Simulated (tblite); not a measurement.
Geometry relaxation of C$_{3}$H$_{9}$F$_{3}$Si$_{2}$ (part 1 of 4)

C$_{3}$H$_{9}$F$_{3}$Si$_{2}$, SMILES F[Si](F)(F)CCC[SiH3], computed with GFN2-xTB geometry optimisation, gas phase (tblite 0.8.0).

It belongs to a series of runs on one base structure; here: C replaced by Si.

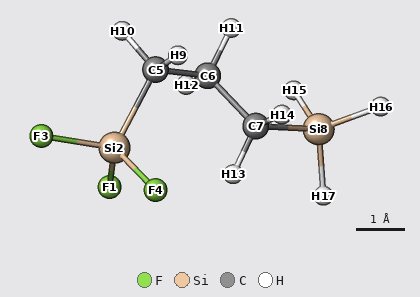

The starting structure (ball-and-stick view, seen at a tilt; atoms are numbered from 1 in the order of the input). Bond lengths as drawn: C–C 1.51 Å, C–H 1.09 to 1.12 Å, C–Si 1.85 to 1.89 Å, F–Si 1.68 to 1.69 Å and H–Si 1.46 to 1.48 Å.

Input:
```
{"job": {"kind": "relax", "xc": "GFN2-xTB", "basis": "xTB"}, "charge": 0, "multiplicity": 1}
F     -1.579300    -1.699500    -1.085700
Si    -2.167800    -0.787600     0.197900
F     -3.844000    -0.609100     0.096900
F     -1.881800    -1.546000     1.685900
C     -1.404700     0.895200     0.342300
C      0.038000     0.782500    -0.089000
C      0.798900    -0.176800     0.801200
Si     2.580200    -0.228800     0.186100
H     -1.419500     1.280700     1.374500
H     -1.913300     1.638500    -0.324800
H      0.473900     1.809800    -0.010600
H      0.075500     0.502700    -1.144300
H      0.389200    -1.211400     0.716700
H      0.863000     0.154400     1.858300
H      2.578600     0.481700    -1.107300
H      3.497000     0.361900     1.177500
H      2.909400    -1.636200    -0.036000
```

The first line tells a small driver script what to run in tblite; the rest is the geometry in Å.

Machine: 1 CPU thread, shared host.

Launch command:
```bash
OMP_NUM_THREADS=1 python <driver script> task.json out
```

Output:
```
step      E/eV     max force
  0    -784.19270    2.412
  1    -784.51257    1.867
  2    -784.71388    1.907
  3    -784.77405    0.972
  4    -784.83721    0.749
  5    -784.86480    0.746
  6    -784.90508    0.574
  7    -784.92129    0.334
  8    -784.93798    0.377
  9    -784.94811    0.255
 10    -784.95557    0.172
 11    -784.96114    0.220
 12    -784.96551    0.204
 13    -784.96869    0.165
 14    -784.97168    0.157
 15    -784.97514    0.173
 16    -784.97878    0.190
 17    -784.98164    0.153
 18    -784.98358    0.095
 19    -784.98526    0.105
 20    -784.98706    0.119
 21    -784.98892    0.110
 22    -784.99040    0.094
 23    -784.99131    0.066
 24    -784.99189    0.059
 25    -784.99233    0.052
 26    -784.99267    0.051
 27    -784.99296    0.049
 28    -784.99331    0.048
 29    -784.99378    0.057
 30    -784.99438    0.064
 31    -784.99499    0.069
 32    -784.99546    0.052
 33    -784.99573    0.028
 34    -784.99589    0.028
 35    -784.99602    0.029
 36    -784.99618    0.034
 37    -784.99639    0.049
 38    -784.99661    0.044
 39    -784.99677    0.025
 40    -784.99691    0.022
 41    -784.99706    0.039
 42    -784.99729    0.063
 43    -784.99757    0.066
 44    -784.99784    0.043
 45    -784.99807    0.044
 46    -784.99833    0.040
 47    -784.99869    0.062
 48    -784.99910    0.065
 49    -784.99947    0.053
 50    -784.99980    0.050
 51    -785.00022    0.048
 52    -785.00078    0.075
 53    -785.00146    0.072
 54    -785.00209    0.062
 55    -785.00260    0.043
 56    -785.00308    0.053
 57    -785.00362    0.066
 58    -785.00413    0.049
 59    -785.00458    0.055
 60    -785.00501    0.054
 61    -785.00543    0.052
 62    -785.00581    0.054
 63    -785.00614    0.050
 64    -785.00643    0.048
 65    -785.00670    0.061
 66    -785.00705    0.059
 67    -785.00761    0.053
 68    -785.00812    0.063
 69    -785.00873    0.062
 70    -785.00930    0.055
 71    -785.00979    0.068
 72    -785.01038    0.084
 73    -785.01121    0.091
 74    -785.01313    0.091
 75    -785.01455    0.081
 76    -785.01610    0.073
 77    -785.01735    0.074
 78    -785.01801    0.116
 79    -785.01943    0.078
 80    -785.02059    0.078
 81    -785.02355    0.126
 82    -785.02532    0.143
 83    -785.02716    0.112
 84    -785.02842    0.085
 85    -785.02953    0.082
 86    -785.03074    0.127
 87    -785.03317    0.148
 88    -785.03434    0.094
 89    -785.03512    0.061
 90    -785.03559    0.051
 91    -785.03610    0.048
 92    -785.03653    0.046
 93    -785.03681    0.027
 94    -785.03696    0.026
 95    -785.03706    0.027
 96    -785.03717    0.033
 97    -785.03741    0.030
 98    -785.03767    0.036
 99    -785.03800    0.037
100    -785.03821    0.029
101    -785.03832    0.023
102    -785.03839    0.021
103    -785.03848    0.022
104    -785.03862    0.034
105    -785.03885    0.051
106    -785.03913    0.055
107    -785.03938    0.043
108    -785.03954    0.034
109    -785.03968    0.036
110    -785.03984    0.052
111    -785.04009    0.057
112    -785.04047    0.057
113    -785.04082    0.047
114    -785.04107    0.036
115    -785.04120    0.029
116    -785.04128    0.023
117    -785.04137    0.029
118    -785.04148    0.023
119    -785.04161    0.028
120    -785.04171    0.032
121    -785.04179    0.026
122    -785.04186    0.021
123    -785.04196    0.021
124    -785.04206    0.025
125    -785.04214    0.026
126    -785.04223    0.024
127    -785.04237    0.025
128    -785.04259    0.037
129    -785.04291    0.050
130    -785.04324    0.051
131    -785.04351    0.040
132    -785.04373    0.042
133    -785.04396    0.037
134    -785.04421    0.048
135    -785.04440    0.047
136    -785.04452    0.034
137    -785.04459    0.018
138    -785.04465    0.021
139    -785.04471    0.024
140    -785.04478    0.027
141    -785.04486    0.026
142    -785.04494    0.028
143    -785.04504    0.018
144    -785.04512    0.017
145    -785.04516    0.012
146    -785.04519    0.010
147    -785.04521    0.009
```

Trajectory as extended XYZ (Å, eV, eV/Å), 48 of the 148 frames kept, from step=0 to step=147:
```
17
Properties=species:S:1:pos:R:3:forces:R:3 step=0 energy=-784.19270
F    -1.5793   -1.6995   -1.0857   -1.0490   1.0740   1.8880
Si   -2.1678   -0.7876    0.1979   -1.3500  -1.4790   0.6810
F    -3.8440   -0.6091    0.0969    2.2130  -0.6460   0.0180
F    -1.8818   -1.5460    1.6859   -0.6430   0.5910  -2.1960
C    -1.4047    0.8952    0.3423   -0.5810   0.7880  -0.4580
C     0.0380    0.7825   -0.0890    0.3550   1.2910   0.2660
C     0.7989   -0.1768    0.8012    0.6030  -0.4430   0.0340
Si    2.5802   -0.2288    0.1861    0.6180  -0.2140  -0.3050
H    -1.4195    1.2807    1.3745   -0.2620  -0.1610  -0.3810
H    -1.9133    1.6385   -0.3248    0.2160  -0.5020   0.6610
H     0.4739    1.8098   -0.0106    0.0050  -0.6720  -0.0920
H     0.0755    0.5027   -1.1443    0.1670  -0.1610   0.1540
H     0.3892   -1.2114    0.7167    0.0860   0.8920   0.3750
H     0.8630    0.1544    1.8583   -0.7310  -0.2880  -0.6010
H     2.5786    0.4817   -1.1073    0.2540  -0.0510   0.1950
H     3.4970    0.3619    1.1775   -0.0920  -0.0140  -0.2150
H     2.9094   -1.6362   -0.0360    0.1900  -0.0060  -0.0230
17
Properties=species:S:1:pos:R:3:forces:R:3 step=3 energy=-784.77405
F    -1.6332   -1.6562   -0.9964   -0.2840  -0.1530   0.2120
Si   -2.1983   -0.8067    0.2216    0.2570   0.9280   0.1290
F    -3.7659   -0.6464    0.0950   -0.3310  -0.3880  -0.1150
F    -1.9142   -1.5364    1.5974   -0.2150  -0.5280   0.0180
C    -1.4215    0.8974    0.3310    0.1800  -0.0990   0.0610
C     0.0437    0.8096   -0.0803   -0.0010  -0.1790  -0.0070
C     0.8267   -0.1765    0.7911    0.0970   0.2820  -0.2030
Si    2.6089   -0.2398    0.1725    0.1650  -0.1050  -0.0590
H    -1.4372    1.2745    1.3569   -0.2520  -0.0210  -0.0520
H    -1.9144    1.6281   -0.3039   -0.1790   0.0690   0.0090
H     0.4854    1.7982   -0.0126    0.1970   0.1720   0.0240
H     0.0856    0.4982   -1.1296    0.1200  -0.0060   0.1240
H     0.3892   -1.1740    0.7343   -0.0480   0.1640   0.0710
H     0.8248    0.1408    1.8344   -0.3090  -0.0270  -0.0390
H     2.5953    0.4804   -1.0999    0.2700   0.0330  -0.0370
H     3.4951    0.3624    1.1667    0.0890   0.0460  -0.0740
H     2.9232   -1.6416   -0.0386    0.2420  -0.1880  -0.0630
17
Properties=species:S:1:pos:R:3:forces:R:3 step=6 energy=-784.90508
F    -1.6894   -1.6617   -0.9388   -0.0560  -0.0800  -0.0300
Si   -2.2036   -0.7438    0.2496   -0.3240  -0.4660   0.0870
F    -3.7816   -0.7092    0.0788   -0.0940  -0.0710  -0.0140
F    -1.9558   -1.6017    1.5661   -0.1380  -0.1210  -0.0280
C    -1.4019    0.9215    0.3316   -0.1850   0.0360   0.0390
C     0.0579    0.8215   -0.0807    0.1160   0.2180  -0.0440
C     0.8460   -0.1537    0.7756   -0.0420  -0.0910   0.1620
Si    2.6386   -0.2592    0.1607   -0.0490  -0.0360   0.0450
H    -1.4742    1.2768    1.3545    0.0610   0.2480   0.2020
H    -1.9343    1.6333   -0.2949    0.0290   0.1580  -0.0680
H     0.5113    1.8094   -0.0121    0.1000   0.1020  -0.0520
H     0.1051    0.4948   -1.1174    0.0340   0.0510  -0.1380
H     0.3852   -1.1395    0.7436   -0.0120  -0.0740  -0.1780
H     0.7753    0.1382    1.8213    0.0980   0.1700   0.0920
H     2.6422    0.4837   -1.1034    0.2240  -0.0440  -0.0060
H     3.5095    0.3691    1.1530    0.1030   0.0000  -0.0490
H     2.9628   -1.6676   -0.0482    0.1370   0.0020  -0.0220
17
Properties=species:S:1:pos:R:3:forces:R:3 step=9 energy=-784.94811
F    -1.7188   -1.6770   -0.9218   -0.0380   0.0020  -0.0030
Si   -2.2339   -0.7553    0.2674    0.0910   0.0770  -0.0930
F    -3.8088   -0.7444    0.0701   -0.0780   0.0060   0.0310
F    -1.9899   -1.6494    1.5580   -0.1120  -0.0480   0.0480
C    -1.4090    0.9355    0.3393   -0.0940  -0.2330   0.0460
C     0.0682    0.8411   -0.0836   -0.1980  -0.1050   0.0760
C     0.8475   -0.1482    0.7822   -0.0240   0.0810  -0.0780
Si    2.6459   -0.2707    0.1619   -0.0100   0.0330   0.0450
H    -1.4822    1.3046    1.3692    0.1080   0.0850  -0.1520
H    -1.9386    1.6508   -0.2967    0.0840  -0.0340   0.0630
H     0.5329    1.8273   -0.0178   -0.0470  -0.0170  -0.0320
H     0.1170    0.5026   -1.1238   -0.0320   0.1510   0.0870
H     0.3817   -1.1330    0.7270   -0.0080   0.0260  -0.0680
H     0.7670    0.1562    1.8267    0.1330   0.0300  -0.0100
H     2.6897    0.4785   -1.1047    0.1360  -0.1060   0.0720
H     3.5281    0.3713    1.1409    0.0440  -0.0480  -0.0490
H     2.9963   -1.6777   -0.0546    0.0460   0.1010   0.0190
17
Properties=species:S:1:pos:R:3:forces:R:3 step=13 energy=-784.96869
F    -1.7362   -1.6846   -0.9195   -0.0140   0.0180  -0.0190
Si   -2.2482   -0.7623    0.2696   -0.0570  -0.0380   0.0340
F    -3.8260   -0.7565    0.0728    0.0180   0.0450   0.0230
F    -2.0263   -1.6726    1.5563   -0.0740   0.0270  -0.0160
C    -1.4197    0.9218    0.3459    0.0600   0.0710  -0.0180
C     0.0533    0.8423   -0.0766    0.0900   0.0250  -0.0500
C     0.8462   -0.1389    0.7767    0.0590  -0.0360  -0.0100
Si    2.6474   -0.2702    0.1696    0.0480   0.0150  -0.0060
H    -1.4700    1.3277    1.3576   -0.0200  -0.0480   0.0740
H    -1.9300    1.6482   -0.2891   -0.0690  -0.0590  -0.0530
H     0.5234    1.8277   -0.0213   -0.1360   0.0430   0.0820
H     0.1127    0.5276   -1.1182   -0.0690  -0.0320  -0.0850
H     0.3802   -1.1235    0.7108    0.0060   0.0160   0.0420
H     0.7870    0.1668    1.8235    0.0380  -0.0350  -0.0390
H     2.7347    0.4596   -1.0968    0.0630  -0.0020  -0.0520
H     3.5460    0.3651    1.1311    0.0460   0.0000   0.0540
H     3.0185   -1.6661   -0.0528    0.0120  -0.0100   0.0390
17
Properties=species:S:1:pos:R:3:forces:R:3 step=16 energy=-784.97878
F    -1.7517   -1.6843   -0.9188   -0.0140   0.0470   0.0090
Si   -2.2595   -0.7619    0.2743    0.0380  -0.0110  -0.0390
F    -3.8354   -0.7556    0.0787   -0.0580   0.0830  -0.0060
F    -2.0641   -1.6838    1.5537   -0.0110  -0.0110   0.0690
C    -1.4156    0.9196    0.3478   -0.1380  -0.1240   0.0420
C     0.0543    0.8430   -0.0801   -0.0640   0.0180  -0.0300
C     0.8569   -0.1355    0.7664    0.0130   0.0040  -0.0260
Si    2.6605   -0.2666    0.1719    0.0990   0.0050  -0.0480
H    -1.4668    1.3301    1.3582   -0.0210  -0.0490   0.0520
H    -1.9374    1.6330   -0.2920   -0.0310   0.0010  -0.0460
H     0.4923    1.8360   -0.0084    0.0750   0.1400   0.0070
H     0.0975    0.5391   -1.1259    0.0310  -0.0260  -0.0550
H     0.3807   -1.1132    0.7102    0.0280  -0.0910  -0.0080
H     0.8058    0.1653    1.8126    0.0140   0.0390   0.0370
H     2.7753    0.4467   -1.1008    0.0270   0.0300  -0.0500
H     3.5653    0.3607    1.1350    0.0040   0.0080   0.0500
H     3.0347   -1.6607   -0.0434    0.0080  -0.0630   0.0430
17
Properties=species:S:1:pos:R:3:forces:R:3 step=19 energy=-784.98526
F    -1.7609   -1.6802   -0.9217   -0.0100  -0.0040  -0.0130
Si   -2.2679   -0.7671    0.2764   -0.0450  -0.0180   0.0400
F    -3.8455   -0.7423    0.0824   -0.0040   0.0640  -0.0140
F    -2.0892   -1.6892    1.5595    0.0030   0.0010   0.0150
C    -1.4242    0.9102    0.3516    0.0260   0.0110  -0.0210
C     0.0494    0.8472   -0.0847   -0.0180   0.0070   0.0400
C     0.8645   -0.1334    0.7573   -0.0020   0.0360  -0.0220
Si    2.6779   -0.2632    0.1686   -0.0180  -0.0100  -0.0150
H    -1.4676    1.3237    1.3634   -0.0550  -0.0660  -0.0380
H    -1.9455    1.6202   -0.2971   -0.0180  -0.0320   0.0590
H     0.4763    1.8513    0.0000    0.0200  -0.0830  -0.0580
H     0.0904    0.5451   -1.1353    0.0440   0.0500   0.0810
H     0.3868   -1.1153    0.7087    0.0890   0.0290  -0.0290
H     0.8215    0.1683    1.8069   -0.0050   0.0220  -0.0570
H     2.8042    0.4419   -1.1094    0.0180   0.0180  -0.0070
H     3.5779    0.3586    1.1441   -0.0310  -0.0020   0.0020
H     3.0452   -1.6638   -0.0313    0.0060  -0.0250   0.0370
17
Properties=species:S:1:pos:R:3:forces:R:3 step=22 energy=-784.99040
F    -1.7724   -1.6760   -0.9230   -0.0280  -0.0380   0.0050
Si   -2.2793   -0.7730    0.2825   -0.0170  -0.0200   0.0000
F    -3.8557   -0.7206    0.0827    0.0090   0.0310  -0.0020
F    -2.1097   -1.6947    1.5672   -0.0050   0.0020  -0.0200
C    -1.4303    0.8993    0.3527    0.0610   0.0240  -0.0070
C     0.0427    0.8510   -0.0831    0.0890  -0.0260  -0.0130
C     0.8724   -0.1258    0.7460    0.0510  -0.0140   0.0270
Si    2.6911   -0.2623    0.1623   -0.0480   0.0010   0.0140
H    -1.4785    1.3076    1.3638   -0.0370  -0.0080   0.0350
H    -1.9566    1.6062   -0.2929   -0.0320   0.0070   0.0270
H     0.4697    1.8545   -0.0023   -0.0200  -0.0330   0.0020
H     0.0925    0.5568   -1.1322   -0.0140  -0.0010  -0.0400
H     0.4064   -1.1135    0.7021    0.0360   0.0380  -0.0400
H     0.8323    0.1755    1.7947    0.0070   0.0140  -0.0020
H     2.8314    0.4413   -1.1176    0.0100  -0.0180   0.0340
H     3.5821    0.3566    1.1514   -0.0460  -0.0090  -0.0390
H     3.0549   -1.6708   -0.0147   -0.0140   0.0500   0.0200
17
Properties=species:S:1:pos:R:3:forces:R:3 step=25 energy=-784.99233
F    -1.7812   -1.6792   -0.9225   -0.0320  -0.0400   0.0110
Si   -2.2844   -0.7753    0.2841    0.0300   0.0220  -0.0250
F    -3.8598   -0.7094    0.0828    0.0070   0.0230   0.0000
F    -2.1202   -1.6981    1.5681   -0.0040  -0.0040  -0.0140
C    -1.4278    0.8957    0.3535   -0.0170  -0.0280   0.0190
C     0.0462    0.8500   -0.0843   -0.0310   0.0070  -0.0200
C     0.8798   -0.1230    0.7434   -0.0190   0.0120  -0.0020
Si    2.6931   -0.2615    0.1612    0.0180   0.0090  -0.0010
H    -1.4853    1.3010    1.3665    0.0180  -0.0100   0.0060
H    -1.9631    1.6009   -0.2881    0.0200   0.0020   0.0190
H     0.4652    1.8543   -0.0024    0.0260   0.0300   0.0070
H     0.0917    0.5615   -1.1354   -0.0010  -0.0230  -0.0260
H     0.4168   -1.1098    0.6951   -0.0050  -0.0240  -0.0120
H     0.8382    0.1799    1.7905    0.0050   0.0040   0.0280
H     2.8452    0.4384   -1.1173    0.0010  -0.0050   0.0030
H     3.5804    0.3553    1.1504   -0.0070   0.0220   0.0010
H     3.0583   -1.6685   -0.0061   -0.0090   0.0040   0.0050
17
Properties=species:S:1:pos:R:3:forces:R:3 step=28 energy=-784.99331
F    -1.7896   -1.6877   -0.9216   -0.0200  -0.0390  -0.0060
Si   -2.2839   -0.7758    0.2817   -0.0140  -0.0200   0.0030
F    -3.8595   -0.6990    0.0827    0.0100   0.0180  -0.0020
F    -2.1241   -1.6990    1.5662   -0.0020  -0.0030  -0.0120
C    -1.4273    0.8922    0.3556    0.0190   0.0270  -0.0130
C     0.0459    0.8506   -0.0873    0.0060   0.0110   0.0180
C     0.8809   -0.1209    0.7426   -0.0120  -0.0030  -0.0130
Si    2.6946   -0.2597    0.1610   -0.0080   0.0080   0.0120
H    -1.4861    1.2953    1.3696    0.0380  -0.0180   0.0020
H    -1.9638    1.5991   -0.2825    0.0060   0.0120   0.0050
H     0.4666    1.8561   -0.0025   -0.0130  -0.0230  -0.0200
H     0.0912    0.5603   -1.1399   -0.0050   0.0060   0.0440
H     0.4221   -1.1106    0.6899   -0.0100   0.0160   0.0170
H     0.8411    0.1822    1.7915   -0.0160  -0.0210  -0.0340
H     2.8501    0.4369   -1.1169    0.0010   0.0080  -0.0250
H     3.5774    0.3585    1.1504    0.0200   0.0360   0.0240
H     3.0574   -1.6666   -0.0010    0.0010  -0.0170   0.0000
```

The GFN2-xTB geometry optimisation behind this (17 atoms in its input) took 1.8 s (wall time) on one thread of Arm Neoverse N1, with a peak memory of 0.18 GiB. The machine was shared with other jobs.
